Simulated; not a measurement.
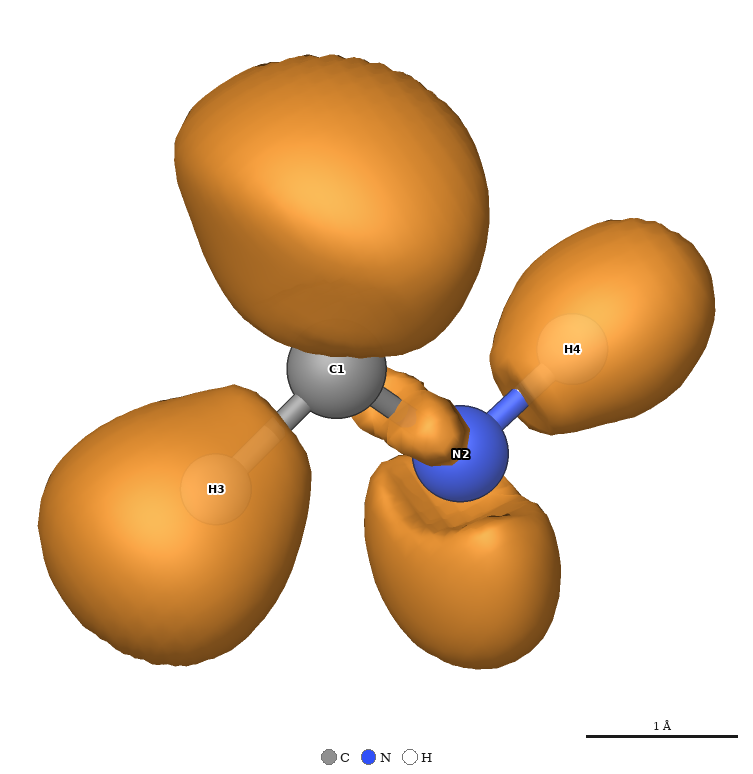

*CH2N (SMILES [CH-]=N) (charge −1). Isosurface of the ELF at 0.85 (orange), seen at a tilt. Only the valence region is drawn (cores and ρ < 0.01 e/Å³ removed).*

Geometry: PBE-D3(BJ)/def2-SVPD; the highest occupied orbital lies above zero, a sign that basis and functional describe the outermost electron poorly.

Method: isolated molecule in a Gaussian basis; Kohn-Sham density functional theory, functional PBE0.

```yaml
atoms:
  - { symbol: C, position_ang: [-1.0466, 0.6485, 0.5001] }
  - { symbol: N, position_ang: [-0.3002, 0.2655, 1.5158] }
  - { symbol: H, position_ang: [-0.7926, 1.7636, 0.3444] }
  - { symbol: H, position_ang: [-0.5018, -0.7428, 1.6890] }
```

> What do the ELF domains correspond to?

The surface consists of one region between bonded C–N atoms (shared pairs), two regions around hydrogen nuclei, one lobe on C, pointing away from the bonds (lone pairs) and one lobe on N, pointing away from the bonds (lone pairs).

Values along some short contacts:
C–N (1.32 Å): the ELF peaks at about 0.90 between the atoms (a covalent bond). N–H (1.04 Å): the ELF climbs to about 1 towards the hydrogen, as it does in any bond to H; a covalent bond by its length.

Run time: the run behind this (4 atoms in its input) took 4.5 s (wall time) on one thread of Intel Xeon at 2.5 GHz (Skylake/Cascade Lake). The command was `dft run input.yaml --threads 1 --pin off --max-ram 2610MiB --events-out events.jsonl --progress --plain --runs-dir runs`. The host was shared with other jobs. The program was a development build.
